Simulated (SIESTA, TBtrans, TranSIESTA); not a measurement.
# Transport through 3 layers of MgO(001) between Pt(100) leads (relaxed at zero bias, lead layers held), part 3 of 4

Which level of theory is enough for the transmission of 3 layers of MgO(001) between Pt(100) leads (relaxed at zero bias, lead layers held)? The current runs along the third cell vector; the first and last atoms are layers of the leads.

SIESTA 5.4.2, TranSIESTA 5.4.2 and TBtrans 5.4.2; PBE, numerical atomic orbitals (DZP), PseudoDojo norm-conserving files converted to PSML; other levels are named step by step (the session's first sound run).

So far, conductance (G₀): step 5 (T(E) at 0 V) 0.00974. Also open channels of the lead: step 5 2.13.

### 6. Self-consistent junction, 0 V, case periodic cell

This step: PBE, numerical atomic orbitals (DZP), PseudoDojo norm-conserving files converted to PSML; periodic run of the junction (SIESTA 5.4.2).

Changed here: periodic cell. A periodic run needs no contour and no self-energies in its cycle; at zero bias it agrees with the open one where the leads screen well.

DEV.fdf

```
SystemLabel DEV
NumberOfAtoms 19
NumberOfSpecies 3
%block ChemicalSpeciesLabel
  1 78 Pt
  2 8 O
  3 12 Mg
%endblock ChemicalSpeciesLabel
LatticeConstant 1.0 Ang
%block LatticeVectors
  2.807214 0.000000 0.000000
  0.000000 2.807214 0.000000
  0.000000 0.000000 32.280000
%endblock LatticeVectors
AtomicCoordinatesFormat Ang
%block AtomicCoordinatesAndAtomicSpecies
  0.000000 0.000000 0.992500 1
  1.403607 1.403607 2.977500 1
  0.000000 0.000000 4.962500 1
  1.403607 1.403607 6.947500 1
  -0.000000 0.000000 8.833624 1
  1.403607 1.403607 10.769524 1
  1.403607 1.403607 13.075575 2
  0.000000 -0.000000 12.960266 3
  0.000000 -0.000000 15.143878 2
  1.403607 1.403607 15.143685 3
  1.403607 1.403607 17.220815 2
  -0.000000 0.000000 17.347561 3
  1.403607 1.403607 19.546314 1
  0.000000 0.000000 21.504408 1
  1.403607 1.403607 23.413937 1
  0.000000 0.000000 25.332500 1
  1.403607 1.403607 27.317500 1
  0.000000 0.000000 29.302500 1
  1.403607 1.403607 31.287500 1
%endblock AtomicCoordinatesAndAtomicSpecies
XC.Functional GGA
XC.Authors PBE
PAO.BasisSize DZP
PAO.EnergyShift 0.01 Ry
PAO.SplitNorm 0.15
Mesh.Cutoff 300 Ry
ElectronicTemperature 300 K
Spin non-polarized
MaxSCFIterations 200
SCF.MustConverge true
SCF.DM.Tolerance 0.0001
SCF.H.Tolerance 0.001 eV
SCF.Mixer.Method Pulay
SCF.Mixer.Weight 0.05
SCF.Mixer.History 10
WriteMullikenPop 1
%block kgrid.MonkhorstPack
  10 0 0 0.0
  0 10 0 0.0
  0 0 2 0.0
%endblock kgrid.MonkhorstPack
%block TS.Elecs
  Left
  Right
%endblock TS.Elecs
%block TS.Elec.Left
  HS ELEC.TSHS
  DM-init bulk
  chemical-potential Left
  semi-inf-direction -A3
  electrode-position 1
  bulk true
  Eta 0.0001 eV
  Out-of-core true
  tbt.Out-of-core false
%endblock TS.Elec.Left
%block TS.Elec.Right
  HS ELEC.TSHS
  DM-init bulk
  chemical-potential Right
  semi-inf-direction +A3
  electrode-position end -1
  bulk true
  Eta 0.0001 eV
  Out-of-core true
  tbt.Out-of-core false
%endblock TS.Elec.Right
%block TS.ChemPots
  Left
  Right
%endblock TS.ChemPots
%block TS.ChemPot.Left
  mu V/2
  contour.eq
    begin
      C-Left
      T-Left
    end
%endblock TS.ChemPot.Left
%block TS.Contour.C-Left
  part circle
  from -120.0 eV + V/2 to -10 kT + V/2
  points 40
  method g-legendre
%endblock TS.Contour.C-Left
%block TS.Contour.T-Left
  part tail
  from prev to inf
  points 10
  method g-fermi
%endblock TS.Contour.T-Left
%block TS.ChemPot.Right
  mu -V/2
  contour.eq
    begin
      C-Right
      T-Right
    end
%endblock TS.ChemPot.Right
%block TS.Contour.C-Right
  part circle
  from -120.0 eV - V/2 to -10 kT - V/2
  points 40
  method g-legendre
%endblock TS.Contour.C-Right
%block TS.Contour.T-Right
  part tail
  from prev to inf
  points 10
  method g-fermi
%endblock TS.Contour.T-Right
TS.Elecs.Neglect.Principal true
TS.Contours.Eq.Pole 2.5 eV
%block TS.Contours.nEq
  neq
%endblock TS.Contours.nEq
%block TS.Contour.nEq.neq
  part line
  from -|V|/2 - 5 kT to |V|/2 + 5 kT
  delta 0.02 eV
  method mid-rule
%endblock TS.Contour.nEq.neq
Diag.ParallelOverK true
SaveElectrostaticPotential true
DM.UseSaveDM true
SolutionMethod diagon
TS.HS.Save true
```

On the command line:

```console
OMP_NUM_THREADS=1 mpirun -n 4 siesta DEV.fdf > periodic.scf0.out
```

Log:

```text
[...]
initatomlists: Number of atoms, orbitals, and projectors:     19   313   479
siesta: k-grid: Number of k-points = 116
Attempting to read DM from file... Failed...
InitMesh: MESH = 30 x 30 x 360 = 324000
[...]
iscf     Eharris(eV)        E_KS(eV)     FreeEng(eV)     dDmax    Ef(eV) dHmax(eV)
[...]
scf:   37   -52384.146311   -52384.146312   -52384.199770  0.000036 -2.610877  0.003191
   scf:   38   -52384.146310   -52384.146311   -52384.199770  0.000035 -2.611042  0.001326
   scf:   39   -52384.146309   -52384.146310   -52384.199770  0.000054 -2.611181  0.001092
   scf:   40   -52384.146309   -52384.146310   -52384.199770  0.000031 -2.611224  0.000521
[...]
SCF Convergence by DM+H criterion
max |DM_out - DM_in|         :     0.0000308688
max |H_out - H_in|      (eV) :     0.0005207792
SCF cycle converged after 40 iterations
siesta:         Total =  -52384.146310
siesta:         Fermi =      -2.611224
Job completed
```

Elapsed: 3.2 min, on 4 MPI ranks of Arm Neoverse V1, shared host; peak memory 0.98 GiB.

The potential energy less E_F, planar mean oscillates, so the rows of the table below give means over windows of 1.97 Å about each position, cut where the curve ends. Its first 14 maxima inside the range that stand out by 2 % of the span (Å: eV): 2.0: -2.35, 3.9: -2.37, 5.9: -2.42, 7.9: -3.75, 9.8: -2.95, 11.9: -0.935, 14.1: -0.386, 16.2: -0.242, 18.4: -0.836, 20.5: -2.60, 22.4: -3.48, 24.3: -3.51, 26.4: -2.41, 28.3: -2.36. Its first 14 minima: 1.0: -32.2, 3.0: -31.7, 4.9: -32.1, 6.9: -32.1, 8.8: -32.2, 10.8: -32.2, 13.0: -20.7, 15.2: -20.5, 17.3: -20.6, 19.5: -31.4, 21.5: -32.3, 23.4: -32.3, 25.4: -32.1, 27.3: -32.1.

Electrostatic, planar mean. Table of potential energy less E_F, planar mean by z; means over each step:

```csv
z (Å),"potential energy less E_F, planar mean (eV)"
0.98,-15.7
2.96,-15.7
4.93,-15.7
6.90,-15.9
8.87,-16.1
10.84,-15.5
12.80,-9.12
14.78,-8.44
16.75,-8.29
18.71,-11.4
20.69,-15.8
22.66,-16.9
24.62,-16.6
26.60,-15.5
28.57,-15.6
30.54,-15.5
```

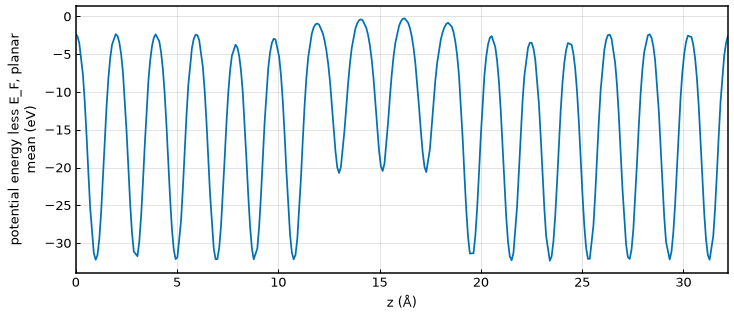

Potential energy less E_F, planar mean against z.

Counted from each run's Fermi level, the end layer's on-site energies lie 0.080 eV from those of the bulk electrode, a step that scatters a little.

### 7. Transmission at zero bias, case periodic cell

This step: PBE, numerical atomic orbitals (DZP), PseudoDojo norm-conserving files converted to PSML; Hamiltonian of the periodic cell between leads' self-energies (TBtrans 5.4.2).

TBT.fdf

```
TS.Voltage 0 eV
TBT.HS DEV.TSHS
%block TBT.k
  18 0 0 0.0
  0 18 0 0.0
  0 0 1 0.0
%endblock TBT.k
%block TBT.Contour.line
  from -0.62 eV to 0.62 eV
  delta 0.04 eV
  method mid-rule
%endblock TBT.Contour.line
TBT.T.Bulk true
TBT.DOS.Gf true
TBT.T.Eig 0
TBT.Elecs.Eta 0.0001 eV
%include DEV.fdf
```

On the command line:

```console
OMP_NUM_THREADS=1 mpirun -n 4 tbtrans TBT.fdf > periodic.tbt0.out
```

Log:

```text
[set-up: chosen lines alone; mixer, timer, moment and ruler lines and repeats of a warning are left out throughout]
                           *  WELCOME TO TBtrans  *
reinit: Reading from file TBT.fdf
reinit: System Label: DEV
tbt: Number of transport k-points = 164
tbt: Electronic temperature (reference)             =  300.0000 K
tbt: No applied bias
tbt:           >> Electrodes <<
tbt: >> Left
tbt:   Chemical shift                               =    0.000000 eV
tbt:   Electronic temperature                       =  300.000000 K
[...]
tbt:   Chemical shift                               =    0.000000 eV
tbt:   Electronic temperature                       =  300.000000 K
tbt:   Electrode self-energy imaginary Eta          =  0.1000E-03 eV
ts:              >> TBtrans contour <<
 Left principal cell is perfect!
 Right principal cell is perfect!
Region (11): [A]-device
  [ 5 -- 15 ]
  [ 1 -- 4 ]
  [ 16 -- 19 ]
  [ 12 -- 15 ]
Region (3): [TRI] device region
tbt: [memory] sum of electrode and sparse: 6.652 MB
tbt: Estimated file size of DEV.TBT.nc: 6.139 MB
[...]
Currents (ensure entire Fermi function window):
Left -> Right, V [V] / I [A]:  0.00000     V /  0.00000     A
Left -> Right, V [V] / P [W]:  0.00000     V /  0.00000     W
```

Run time: 77 s. Hardware: 4 MPI ranks; peak memory 0.19 GiB.

One spin. The transmission by energy, zero at the Fermi level:

```csv
energy (eV),transmission
-0.600,0.00356
-0.520,0.00367
-0.440,0.00527
-0.400,0.00454
-0.320,0.00477
-0.240,0.00729
-0.120,0.00593
-0.040,0.00816
0.000,0.00741
0.040,0.00881
0.120,0.00748
0.240,0.00866
0.320,0.00981
0.400,0.0105
0.520,0.0115
0.600,0.0123
```

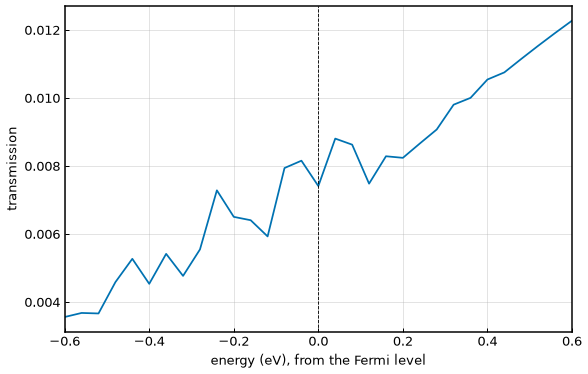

Transmission, plotted against energy.

The conductance is 0.00799 G0, 18 % under that of the case PBE, DZP. Per area that is a resistance of 0.127 Ω µm².

### 8. Self-consistent junction, 0 V, case basis SZP, periodic cell

This step: PBE, numerical atomic orbitals (SZP), PseudoDojo norm-conserving files converted to PSML; periodic run of the junction (SIESTA 5.4.2).

Changed here: basis SZP, periodic cell. A smaller basis is cheaper as a rule and a larger one more complete; the conductance shows what that is worth. The electrode was run again at this level first.

Edit DEV.fdf of step 6 so:

```diff
@@ -38,3 +38,3 @@
 XC.Authors PBE
-PAO.BasisSize DZP
+PAO.BasisSize SZP
 PAO.EnergyShift 0.01 Ry
```

On the command line:

```console
OMP_NUM_THREADS=1 mpirun -n 4 siesta DEV.fdf > szp.scf0.out
```

Log:

```text
[...]
initatomlists: Number of atoms, orbitals, and projectors:     19   220   479
siesta: k-grid: Number of k-points = 116
Attempting to read DM from file... Failed...
InitMesh: MESH = 30 x 30 x 360 = 324000
[...]
iscf     Eharris(eV)        E_KS(eV)     FreeEng(eV)     dDmax    Ef(eV) dHmax(eV)
[...]
scf:   38   -52379.869779   -52379.869779   -52379.923064  0.000009 -2.537826  0.001758
   scf:   39   -52379.869780   -52379.869779   -52379.923064  0.000062 -2.537783  0.002107
   scf:   40   -52379.869779   -52379.869779   -52379.923064  0.000014 -2.537771  0.001359
   scf:   41   -52379.869778   -52379.869779   -52379.923064  0.000024 -2.537853  0.000895
[...]
SCF Convergence by DM+H criterion
max |DM_out - DM_in|         :     0.0000236939
max |H_out - H_in|      (eV) :     0.0008949066
SCF cycle converged after 41 iterations
siesta:         Total =  -52379.869779
siesta:         Fermi =      -2.537853
Job completed
```

Elapsed: 93 s, on 4 MPI ranks; peak memory 0.87 GiB.

The potential energy less E_F, planar mean oscillates, so the rows of the table below give means over windows of 1.97 Å about each position, cut where the curve ends. Its first 14 maxima inside the range that stand out by 2 % of the span (Å: eV): 2.0: -2.20, 3.9: -2.22, 5.9: -2.27, 7.9: -3.63, 9.8: -2.82, 11.9: -1.26, 14.1: -1.30, 16.2: -1.14, 18.4: -1.16, 20.5: -2.45, 22.4: -3.35, 24.3: -3.39, 26.4: -2.26, 28.3: -2.21. Its first 14 minima: 1.0: -32.2, 3.0: -31.7, 4.9: -32.1, 6.9: -32.1, 8.8: -32.1, 10.8: -32.1, 13.0: -21.3, 15.2: -21.1, 17.3: -21.2, 19.5: -31.4, 21.5: -32.2, 23.4: -32.3, 25.4: -32.1, 27.3: -32.1.

Electrostatic, planar mean. Table of potential energy less E_F, planar mean by z; means over each step:

```csv
z (Å),"potential energy less E_F, planar mean (eV)"
0.98,-15.6
2.96,-15.6
4.93,-15.6
6.90,-15.8
8.87,-16.0
10.84,-15.5
12.80,-9.70
14.78,-9.25
16.75,-9.02
18.71,-11.6
20.69,-15.7
22.66,-16.8
24.62,-16.5
26.60,-15.4
28.57,-15.4
30.54,-15.4
```

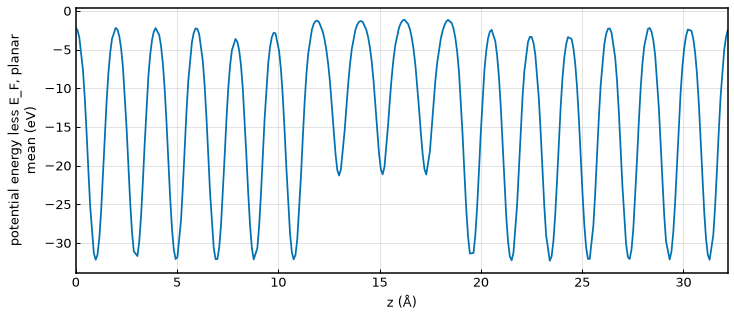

Potential energy less E_F, planar mean against z.

Counted from each run's Fermi level, the end layer's on-site energies lie 0.093 eV from those of the bulk electrode, a step that scatters a little. The largest force on an atom between the electrode layers is 0.59 eV/Å.

### 9. Transmission at zero bias, case basis SZP, periodic cell

This step: PBE, numerical atomic orbitals (SZP), PseudoDojo norm-conserving files converted to PSML; Hamiltonian of the periodic cell between leads' self-energies (TBtrans 5.4.2).

TBT.fdf is that of step 7.

On the command line:

```console
OMP_NUM_THREADS=1 mpirun -n 4 tbtrans TBT.fdf > szp.tbt0.out
```

Log:

```text
[set-up: chosen lines alone; mixer, timer, moment and ruler lines and repeats of a warning are left out throughout]
                           *  WELCOME TO TBtrans  *
reinit: Reading from file TBT.fdf
reinit: System Label: DEV
tbt: Number of transport k-points = 164
tbt: Electronic temperature (reference)             =  300.0000 K
tbt: No applied bias
tbt:           >> Electrodes <<
tbt: >> Left
tbt:   Chemical shift                               =    0.000000 eV
tbt:   Electronic temperature                       =  300.000000 K
[...]
tbt:   Chemical shift                               =    0.000000 eV
tbt:   Electronic temperature                       =  300.000000 K
tbt:   Electrode self-energy imaginary Eta          =  0.1000E-03 eV
ts:              >> TBtrans contour <<
 Left principal cell is perfect!
 Right principal cell is perfect!
Region (11): [A]-device
  [ 5 -- 15 ]
  [ 1 -- 4 ]
  [ 16 -- 19 ]
  [ 12 -- 15 ]
Region (3): [TRI] device region
tbt: [memory] sum of electrode and sparse: 4.023 MB
tbt: Estimated file size of DEV.TBT.nc: 4.334 MB
[...]
Currents (ensure entire Fermi function window):
Left -> Right, V [V] / I [A]:  0.00000     V /  0.00000     A
Left -> Right, V [V] / P [W]:  0.00000     V /  0.00000     W
```

It took 29 s on 4 MPI ranks; peak memory 0.2 GiB.

One spin. Transmission against energy, zero at the Fermi level:

```csv
energy (eV),transmission
-0.600,0.00404
-0.520,0.00431
-0.440,0.00639
-0.400,0.00627
-0.320,0.00627
-0.240,0.00987
-0.160,0.00841
-0.120,0.00796
-0.080,0.0111
-0.040,0.0106
0.000,0.00881
0.040,0.0107
0.120,0.0132
0.160,0.00921
0.240,0.00839
0.320,0.00902
0.400,0.0101
0.440,0.0105
0.520,0.0114
0.600,0.0123
```

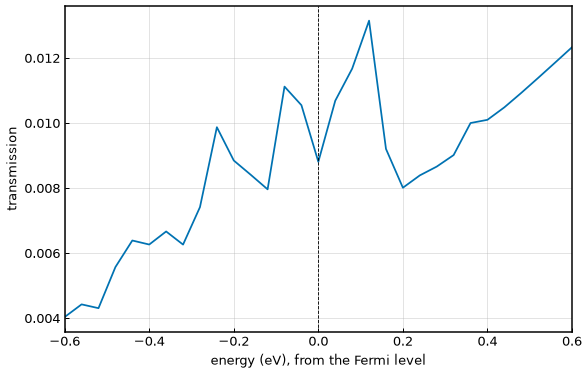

Transmission, plotted against energy.

The conductance is 0.0101 G0, 3.2 % over that of the case PBE, DZP. That is a thermal mean; T at the Fermi level itself gives 0.00881 G0, and T(E) is not smooth near it. Per area that is a resistance of 0.101 Ω µm².

### 10. The junction at zero bias, case functional LDA, periodic cell

This step: LDA, numerical atomic orbitals (DZP), PseudoDojo norm-conserving files converted to PSML; periodic run of the junction (SIESTA 5.4.2).

Changed here: functional LDA, periodic cell. The functional moves the levels of the channel against the Fermi level. The electrode was run again at this level first.

Edit DEV.fdf of step 8 so:

```diff
@@ -36,5 +36,5 @@
 %endblock AtomicCoordinatesAndAtomicSpecies
-XC.Functional GGA
-XC.Authors PBE
-PAO.BasisSize SZP
+XC.Functional LDA
+XC.Authors PW92
+PAO.BasisSize DZP
 PAO.EnergyShift 0.01 Ry
```

On the command line:

```console
OMP_NUM_THREADS=1 mpirun -n 4 siesta DEV.fdf > lda.scf0.out
```

Log:

```text
[...]
initatomlists: Number of atoms, orbitals, and projectors:     19   313   479
siesta: k-grid: Number of k-points = 116
Attempting to read DM from file... Failed...
InitMesh: MESH = 30 x 30 x 360 = 324000
[...]
iscf     Eharris(eV)        E_KS(eV)     FreeEng(eV)     dDmax    Ef(eV) dHmax(eV)
[...]
scf:   31   -52406.588391   -52406.588393   -52406.642241  0.000130 -2.948901  0.003172
   scf:   32   -52406.588393   -52406.588393   -52406.642241  0.000028 -2.948953  0.004620
   scf:   33   -52406.588392   -52406.588393   -52406.642241  0.000040 -2.948978  0.003699
   scf:   34   -52406.588392   -52406.588392   -52406.642241  0.000051 -2.949067  0.000965
[...]
SCF Convergence by DM+H criterion
max |DM_out - DM_in|         :     0.0000513543
max |H_out - H_in|      (eV) :     0.0009652464
SCF cycle converged after 34 iterations
siesta:         Total =  -52406.588392
siesta:         Fermi =      -2.949067
Job completed
```

Run time: 2.7 min. Hardware: 4 MPI ranks; peak memory 0.97 GiB.

The potential energy less E_F, planar mean oscillates, so the rows of the table below give means over windows of 1.97 Å about each position, cut where the curve ends. Its first 14 maxima inside the range that stand out by 2 % of the span (Å: eV): 2.0: -1.98, 3.9: -2.00, 5.9: -2.05, 7.9: -3.39, 9.8: -2.58, 11.9: -0.534, 14.1: 0.0435, 16.2: 0.187, 18.4: -0.434, 20.5: -2.22, 22.4: -3.12, 24.3: -3.15, 26.4: -2.04, 28.3: -1.99. Its first 14 minima: 1.0: -31.9, 3.0: -31.4, 4.9: -31.8, 6.9: -31.8, 8.8: -31.8, 10.8: -31.8, 13.0: -20.3, 15.2: -20.1, 17.3: -20.2, 19.5: -31.0, 21.5: -31.9, 23.4: -32.0, 25.4: -31.7, 27.3: -31.8.

Electrostatic, planar mean. Table of potential energy less E_F, planar mean by z; means over each step:

```csv
z (Å),"potential energy less E_F, planar mean (eV)"
0.98,-15.3
2.96,-15.3
4.93,-15.3
6.90,-15.6
8.87,-15.7
10.84,-15.2
12.80,-8.75
14.78,-8.06
16.75,-7.91
18.71,-11.0
20.69,-15.5
22.66,-16.5
24.62,-16.3
26.60,-15.1
28.57,-15.2
30.54,-15.1
```

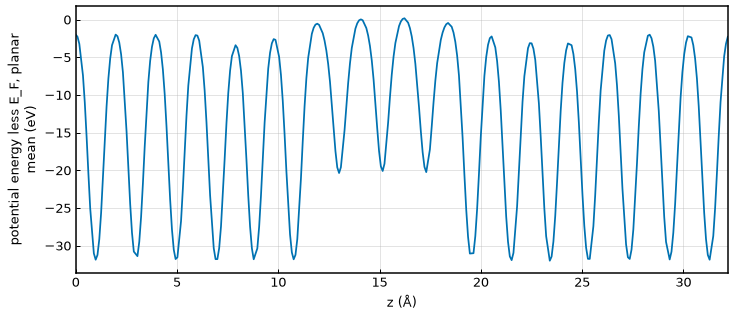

Potential energy less E_F, planar mean against z.

Counted from each run's Fermi level, the end layer's on-site energies lie 0.081 eV from those of the bulk electrode, a step that scatters a little. The largest force on an atom between the electrode layers is 0.41 eV/Å.

### 11. Transmission at zero bias, case functional LDA, periodic cell

This step: LDA, numerical atomic orbitals (DZP), PseudoDojo norm-conserving files converted to PSML; Hamiltonian of the periodic cell between leads' self-energies (TBtrans 5.4.2).

TBT.fdf is that of step 9.

On the command line:

```console
OMP_NUM_THREADS=1 mpirun -n 4 tbtrans TBT.fdf > lda.tbt0.out
```

Log:

```text
[set-up: chosen lines alone; mixer, timer, moment and ruler lines and repeats of a warning are left out throughout]
                           *  WELCOME TO TBtrans  *
reinit: Reading from file TBT.fdf
reinit: System Label: DEV
tbt: Number of transport k-points = 164
tbt: Electronic temperature (reference)             =  300.0000 K
tbt: No applied bias
tbt:           >> Electrodes <<
tbt: >> Left
tbt:   Chemical shift                               =    0.000000 eV
tbt:   Electronic temperature                       =  300.000000 K
[...]
tbt:   Chemical shift                               =    0.000000 eV
tbt:   Electronic temperature                       =  300.000000 K
tbt:   Electrode self-energy imaginary Eta          =  0.1000E-03 eV
ts:              >> TBtrans contour <<
 Left principal cell is perfect!
 Right principal cell is perfect!
Region (11): [A]-device
  [ 5 -- 15 ]
  [ 1 -- 4 ]
  [ 16 -- 19 ]
  [ 12 -- 15 ]
Region (3): [TRI] device region
tbt: [memory] sum of electrode and sparse: 6.653 MB
tbt: Estimated file size of DEV.TBT.nc: 6.139 MB
[...]
Currents (ensure entire Fermi function window):
Left -> Right, V [V] / I [A]:  0.00000     V /  0.00000     A
Left -> Right, V [V] / P [W]:  0.00000     V /  0.00000     W
```

The job ended after 78 s (4 MPI ranks; peak memory 0.21 GiB).

One spin. The transmission by energy, zero at the Fermi level:

```csv
energy (eV),transmission
-0.600,0.00389
-0.520,0.00375
-0.440,0.00532
-0.400,0.00630
-0.320,0.00499
-0.240,0.00782
-0.160,0.00659
-0.120,0.00662
-0.040,0.00897
0.000,0.00815
0.040,0.00974
0.120,0.00793
0.160,0.00866
0.240,0.00889
0.320,0.00995
0.400,0.0107
0.440,0.0111
0.520,0.0118
0.600,0.0126
```

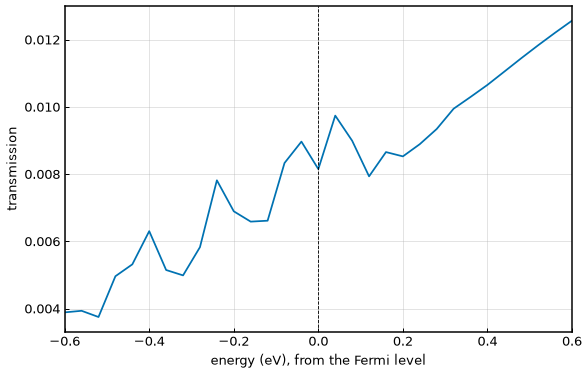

Transmission against energy.

The conductance is 0.00872 G0, 10 % under that of the case PBE, DZP. Per area that is a resistance of 0.117 Ω µm².

(Part 3 of 4 ends here.)

[Logs are printed without paths, hosts, clocks, repeated set-up lines and the standing remarks that a program may print on its own settings, such as how far it seeks lower states.]

[Hosts, paths, dates, database ids (printed as entryN), source tags and the programs' standing remarks are cut or masked in the printed files.]

[The hand estimate by Mott's formula is printed only where it lies within 25 % of the full integral.]
